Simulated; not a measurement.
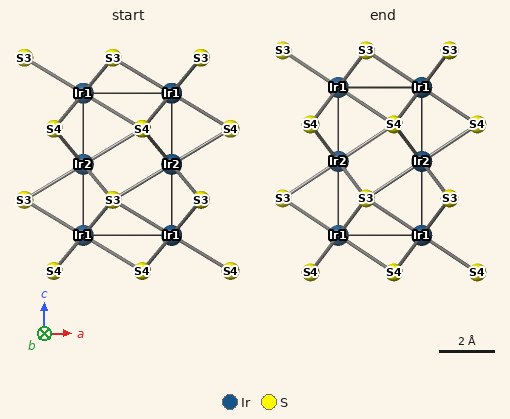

The structure of solid IrS (built on the NiAs type) before (left) and after (right) a relaxation, at one scale.

The picture is a ball-and-stick view of the cell of the calculation, seen along the b axis.

The calculation used DFT PBEsol, scalar-relativistic, plane waves, PAW. (plane-wave cutoff 420 eV; k-point mesh 10 × 10 × 6; occupations gaussian; smearing width 0.05 eV; no spin polarisation; cell and atoms relaxed; force threshold 0.01 eV/Å; at most 60 steps)

> Summarise the run.

No atom moves by more than 0.005 Å relative to the cell. The drawn cell changes as follows: a = b 3.752 → 3.544 Å (−5.5 %), c 5.229 → 5.442 Å (+4.1 %); the volume changes by −7.1 %. Near-neighbour distances that change, for instance: Ir1–Ir2 2.615 → 2.721 Å, Ir1–S3 2.530 → 2.457 Å. Among the angles between lasting bonds that change: Ir1–S3–Ir2 62.2° → 67.2°, S3–Ir1–S3 95.7° → 92.3°, Ir1–S3–Ir1 95.7° → 92.3°. The space group stays P6_3/mmc (No. 194). Over 4 accepted moves (5 points after the start) the energy falls by 101 meV per atom. All forces vanish by symmetry, so only the cell relaxes. The pressure goes from −8.25 to 0.01 GPa. At 1 point the geometry stayed and the basis and grid were re-selected for the new cell (energy shift of 0.3 meV per atom at most each time).

Cost: the PBEsol cell relaxation behind this (4 atoms in its input) needed 14 s on 4 threads (processor not recorded). The program was a development build.
